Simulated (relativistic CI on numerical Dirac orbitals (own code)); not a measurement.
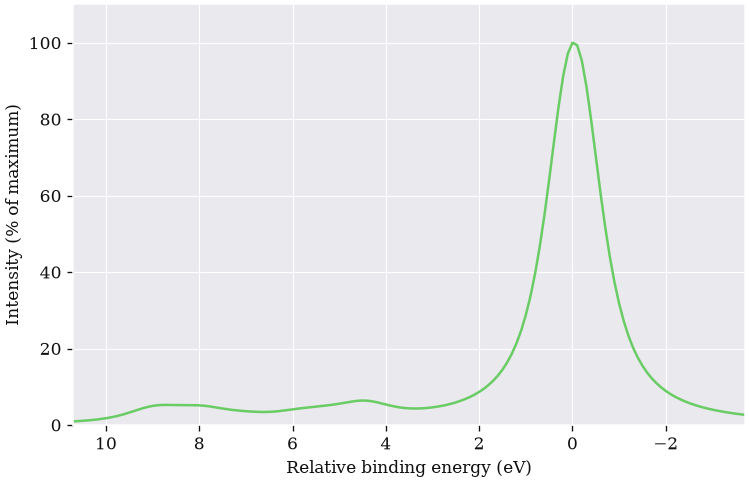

1s photoemission of nominal Cr²⁺ (d⁴) with U_dd = 4.9, U_pd = 4.5, 10Dq = 1.1 (ligand 0), V(eg) = 2.35, V(t2g) = −1.2 eV, final-state hopping scaled by 1. Charge-transfer multiplet model of a cubic metal–ligand cluster, up to 2 ligand holes (L), atomic integrals computed for Dirac–Coulomb–Breit ions and scaled by 0.8, 300 K, Voigt broadening (Lorentzian 1.1 eV, Gaussian 0.6 eV). Energies are counted from the highest peak in the lower part of the range.

**Estimate the charge-transfer energy Δ and the make-up of the ground state.**

Δ = 5.5 eV, close to U_dd. The ground state is 70 % d⁴, 28 % d⁵L and 2 % d⁶L², with 4.32 d electrons and S = 2.00. The main maxima lie at 0.0 eV (100), heights in % of the largest.
